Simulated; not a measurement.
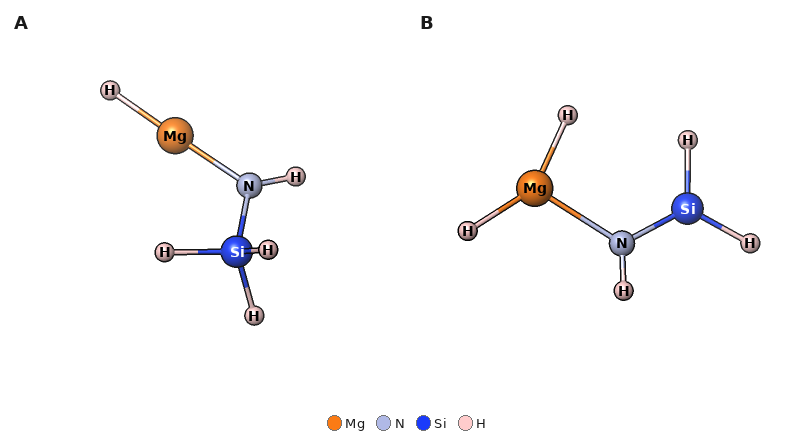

2 stationary structures of one formula. Geometries: PBE0-D4/def2-TZVP. Electronic energies: PBE0-D4/def2-TZVPP, without zero-point energy. No frequency run is at hand to confirm each as a minimum. Each is one conformer, not always the lowest.

Which structure is the most stable?

Answer. A is lowest (Cs); B lies 2.062 eV above it (Cs).

Give E(B) − E(A) in eV at these levels too: B3LYP-D4/def2-TZVPP; PBE-D4/def2-TZVPP; RHF-CCSD(T) (frozen core)/def2-TZVPP; PBE0-D4/def2-TZVPP; ωB97M-V/def2-TZVPP; PBE0-D4/def2-TZVP; r2SCAN-D4/def2-TZVPP.

```
                               level  E(B) − E(A) (eV)
                 B3LYP-D4/def2-TZVPP            +1.948
                   PBE-D4/def2-TZVPP            +1.921
RHF-CCSD(T) (frozen core)/def2-TZVPP            +2.047
                  PBE0-D4/def2-TZVPP            +2.062
                  ωB97M-V/def2-TZVPP            +2.011
                   PBE0-D4/def2-TZVP            +2.060
                r2SCAN-D4/def2-TZVPP            +2.038
```

Cost: 14 timed runs behind this (inputs of 8 atoms) took 1.9 to 44 s of wall time each (median 3.8 s), on 2 threads of Arm Neoverse V1. The hosts were shared with other jobs. The program was a development build.
